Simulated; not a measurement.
# Two runs on K

System: K (C2/c, 2 atoms in the cell).
Method of run 1: DFT, PBEsol, plane waves (420 eV) with PAW, scalar-relativistic, no spin polarisation.

Text and figures count atoms from 1; the logs count them from 0 in places.

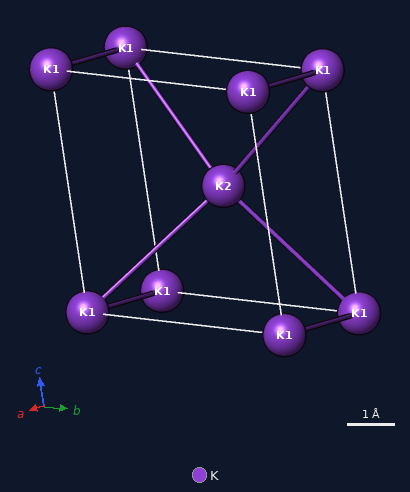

Figure 1. The structure as given in the input (ball-and-stick view of the reduced cell, seen slightly off an axis; atoms are numbered from 1 in the order of the input). Near neighbours in the crystal (not all of them lie inside the picture): K has 6 K at 4.05 to 4.22 Å.

The input, run 1:
```yaml
crystal:
  lattice:
    - [-3.9040957522, 3.8913676901, 2.1096800074]
    - [3.8913676901, -3.9040957522, 2.1096800074]
    - [3.9334392896, 3.9334392896, -2.1329914764]
  atoms:
    - { symbol: K, position: [0.999698657, 0.000301343, 1.0] }
    - { symbol: K, position: [0.750301343, 0.249698657, 0.5] }
hamiltonian:
  xc: pbesol
  pseudopotentials:
    kind: paw
    paw:
      K: "pseudopotentials/K.paw"
basis:
  ecutwfc: 420
  fft_grid_basis: typed
kpoints:
  mp_grid: { grid: [9, 9, 6], shift: [0, 0, 0] }
magnetization:
  spin_polarized: false
scf:
  occupations: { method: fermi_dirac, width: 0.1 }
  lower_state_search: "off"
output:
  stress: true
```

Hardware: 2 threads of an Arm (aarch64) CPU, shared host.

Output, shortened to warnings, some set-up lines, iterations and results (run 1):
```
Warning: [file] the record states the generating functional pbe (its physics header spells it `PBE`), which answers neither for hamiltonian.xc's functional nor for the pbesol family's — results may be inconsistent (PPs are generated against a specific XC)
Basis set: ecut = 420 eV, 2463 PW (Γ)
Symmetry: 4 space group operations
k-points: 140 of 486
Initial density: superposition of atomic densities (neutral atoms: chi_scale 0, normalization atom), corrected by the library's trained network
[...]
SCF iter   1: F=—  HF=-3031.922830 eV  |F-HF|=—  |Δ(HF+E_count)|=         —  Δρ=1.14e-3  dr2=6.94e-4  ethr=1.77e-3  ⟨swp⟩=6.0  Hψ=11330  notcnv=0
SCF iter   2: F=—  HF=-3031.921619 eV  |F-HF|=—  |Δ(HF+E_count)|=   1.21e-3  Δρ=5.40e-4  dr2=1.22e-4  ethr=3.86e-6  ⟨swp⟩=2.1  Hψ=4140  notcnv=0
SCF iter   3: F=—  HF=-3031.921631 eV  |F-HF|=—  |Δ(HF+E_count)|=   1.25e-5  Δρ=1.51e-4  dr2=2.24e-5  ethr=6.80e-7  ⟨swp⟩=1.0  Hψ=1820  notcnv=0
SCF iter   4: F=—  HF=-3031.921635 eV  |F-HF|=—  |Δ(HF+E_count)|=   4.01e-6  Δρ=3.63e-5  dr2=3.61e-6  ethr=1.24e-7  ⟨swp⟩=1.5  Hψ=2042  notcnv=0
SCF iter   5: F=—  HF=-3031.921636 eV  |F-HF|=—  |Δ(HF+E_count)|=   4.92e-7  Δρ=1.28e-5  dr2=2.04e-7  ethr=2.01e-8  ⟨swp⟩=1.9  Hψ=2584  notcnv=0
SCF iter   6: F=-3031.921636 eV  HF=-3031.921636 eV  |F-HF|=2.13e-10  |Δ(HF+E_count)|=   1.38e-8  Δρ=2.11e-6  dr2=6.73e-9  ethr=5.56e-10  ⟨swp⟩=4.0  Hψ=5985  notcnv=0
SCF 1 converged in 6 iterations: F = -3031.921636 eV  dr2 = 6.73e-9
SCF converged after 6 iterations
Free energy (F): -3031.921636 eV
Harris-Foulkes:  -3031.921636 eV  (|F-HF|=2.13e-10)
Internal energy: -3031.871292 eV  (E = F + TS)
E sigma→0 (E₀):  -3031.896464 eV
Entropy (-TS):   -0.050344 eV (-25.172 meV/atom)
Fermi energy:    2.283454 eV
--- Per-component energies (eV) ---
  E_band       = -275.801137
  E_kinetic    = 504.435930
  E_local      = -1465.592221  (includes V_loc(G=0)·N_el)
  E_nonlocal   = 27.846137
  E_hartree    = 520.121633
  E_xc         = -264.280285
  E_vxc        = -323.797418  (∫ρ·V_xc dr)
  E_paw        = -1523.701117  (= ΣΔE_a)
  E_vpaw       = -58.934031  (= ΣTr[D̂ρ^β])
  E_aug_tail   = -0.000006  (compensation charges beyond the density's cutoff)
  E_ewald      = -830.917133
  E_core_change = 0.215770  (= ΣΔE_core)
  E_smearing   = -0.050344  (= −TS)
  E_closure    = 0.000000  (closes the sum)
  Σ components = -3031.921636   (vs F -3031.921636, Δ=0.00e0)
--- Stress (GPa, compression-positive) ---
        0.522867       0.016690      -0.017022
        0.016690       0.522867      -0.017022
       -0.017022      -0.017022       0.595272
  P = ⅓ Tr σ = 0.5470 GPa (5.470 kbar)
```

For run 2 the input was changed thus:
```diff
-    - [-3.9040957522, 3.8913676901, 2.1096800074]
-    - [3.8913676901, -3.9040957522, 2.1096800074]
-    - [3.9334392896, 3.9334392896, -2.1329914764]
+    - [-4.1276609468, 4.1142040215, 2.2304892937]
+    - [4.1142040215, -4.1276609468, 2.2304892937]
+    - [4.1586848204, 4.1586848204, -2.255135677]
```

Predict how the results change.

With the same functional and potentials, run 2 lies 13.2 meV per atom lower. The pressure goes from 0.55 to −0.10 GPa. The volume per atom goes from 64.58 to 76.33 Å³. The number of SCF iterations is the same. The plane waves at Γ go from 2463 to 2991.

Output, shortened to warnings, some set-up lines, iterations and results (run 2):
```
Warning: [file] the record states the generating functional pbe (its physics header spells it `PBE`), which answers neither for hamiltonian.xc's functional nor for the pbesol family's — results may be inconsistent (PPs are generated against a specific XC)
Basis set: ecut = 420 eV, 2991 PW (Γ)
Symmetry: 4 space group operations
k-points: 140 of 486
Initial density: superposition of atomic densities (neutral atoms: chi_scale 0, normalization atom), corrected by the library's trained network
[...]
SCF iter   1: F=—  HF=-3031.948765 eV  |F-HF|=—  |Δ(HF+E_count)|=         —  Δρ=1.17e-3  dr2=1.31e-3  ethr=1.77e-3  ⟨swp⟩=6.1  Hψ=11802  notcnv=0
SCF iter   2: F=—  HF=-3031.947965 eV  |F-HF|=—  |Δ(HF+E_count)|=   8.00e-4  Δρ=5.52e-4  dr2=3.82e-4  ethr=7.27e-6  ⟨swp⟩=2.2  Hψ=4068  notcnv=0
SCF iter   3: F=—  HF=-3031.948053 eV  |F-HF|=—  |Δ(HF+E_count)|=   8.83e-5  Δρ=1.58e-4  dr2=1.04e-4  ethr=2.12e-6  ⟨swp⟩=1.4  Hψ=1916  notcnv=0
SCF iter   4: F=—  HF=-3031.948069 eV  |F-HF|=—  |Δ(HF+E_count)|=   1.54e-5  Δρ=7.20e-5  dr2=1.15e-5  ethr=5.79e-7  ⟨swp⟩=1.9  Hψ=2122  notcnv=0
SCF iter   5: F=—  HF=-3031.948069 eV  |F-HF|=—  |Δ(HF+E_count)|=   2.29e-7  Δρ=1.12e-5  dr2=1.98e-7  ethr=6.39e-8  ⟨swp⟩=1.3  Hψ=1902  notcnv=0
SCF iter   6: F=-3031.948069 eV  HF=-3031.948069 eV  |F-HF|=9.12e-9  |Δ(HF+E_count)|=   1.80e-7  Δρ=2.26e-6  dr2=9.30e-9  ethr=5.56e-10  ⟨swp⟩=4.0  Hψ=6019  notcnv=0
SCF 1 converged in 6 iterations: F = -3031.948069 eV  dr2 = 9.30e-9
SCF converged after 6 iterations
Free energy (F): -3031.948069 eV
Harris-Foulkes:  -3031.948069 eV  (|F-HF|=9.12e-9)
Internal energy: -3031.894706 eV  (E = F + TS)
E sigma→0 (E₀):  -3031.921387 eV
Entropy (-TS):   -0.053363 eV (-26.682 meV/atom)
Fermi energy:    1.577094 eV
--- Per-component energies (eV) ---
  E_band       = -289.480523
  E_kinetic    = 503.646531
  E_local      = -1541.347304  (includes V_loc(G=0)·N_el)
  E_nonlocal   = 27.638868
  E_hartree    = 551.260602
  E_xc         = -263.780328
  E_vxc        = -323.119179  (∫ρ·V_xc dr)
  E_paw        = -1523.616407  (= ΣΔE_a)
  E_vpaw       = -58.821344  (= ΣTr[D̂ρ^β])
  E_aug_tail   = -0.000007  (compensation charges beyond the density's cutoff)
  E_ewald      = -785.912431
  E_core_change = 0.215770  (= ΣΔE_core)
  E_smearing   = -0.053363  (= −TS)
  E_closure    = 0.000000  (closes the sum)
  Σ components = -3031.948069   (vs F -3031.948069, Δ=0.00e0)
--- Stress (GPa, compression-positive) ---
       -0.107484       0.012636      -0.012875
        0.012636      -0.107484      -0.012875
       -0.012875      -0.012875      -0.096622
  P = ⅓ Tr σ = -0.1039 GPa (-1.039 kbar)
```

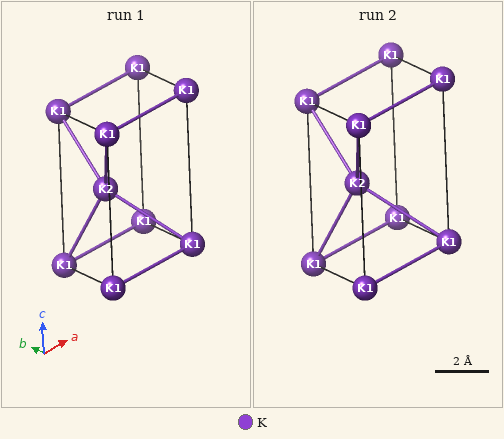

Figure 2. The two input geometries at one scale (ball-and-stick view of the reduced cell, seen slightly off an axis). No atom moves by more than 0.005 Å relative to the cell. The drawn cell changes as follows: a 4.219 → 4.461 Å (+5.7 %), b 5.902 → 6.240 Å (+5.7 %), c 5.924 → 6.264 Å (+5.7 %); the volume changes by +18.2 %. Among the contacts that change: K1–K1 4.219 → 4.461 Å, K1–K2 4.054 → 4.286 Å.

The two runs side by side:

| quantity | run 1 | run 2 |
| --- | --- | --- |
| outcome | converged | converged |
| free energy per atom (eV) | −1515.9608 | −1515.9740 |
| energy per atom, smearing taken to zero (eV) | −1515.9482 | −1515.9607 |
| pressure (GPa) | 0.55 | −0.10 |
| volume per atom (Å³) | 64.58 | 76.33 |
| SCF iterations | 6 | 6 |
| irreducible k-points | 140 | 140 |
| plane waves at Γ | 2463 | 2991 |
| wall time (shared host) | 5.9 s | 6.2 s |

For both runs: Warnings: the PAW datasets were made with another functional.
